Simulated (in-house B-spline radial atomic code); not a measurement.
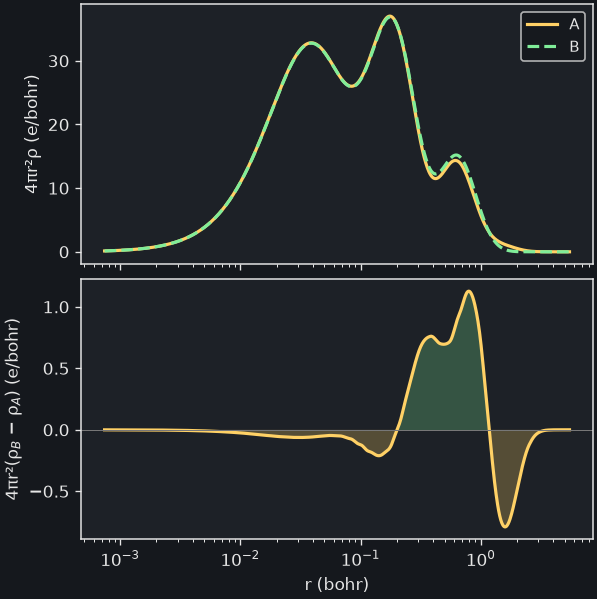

Co⁸⁺ (Z = 27, 19 electrons) was computed in two configurations: [Ar] 3d1 (high spin); [Ar] 4s1 (high spin). All numbers are computed, not measured: scalar-relativistic (spin-free one-electron X2C) LDA (Slater, VWN5), spin-polarised, spherical fractional occupations, Fermi nucleus, basis-set limit (an in-house B-spline radial code). Radial functions and radii carry no picture-change correction.

The plot shows both radial densities and the radial density of run B less that of run A; on the logarithmic r axis, areas aren't charges.

Assign A and B and describe the change of the density.

A is [Ar] 4s1 (high spin); B is [Ar] 3d1 (high spin). B holds 0.70 electrons more than A where the difference is positive (most at r = 0.79 bohr) and 0.70 electrons fewer where it is negative (most at r = 1.6 bohr), with no net change. The energy of B less that of A is −66.1 eV.

Timing: of two timed runs behind this, the shorter needed 0.09 s of wall time and the longer 0.1 s, on one thread (processor not recorded).
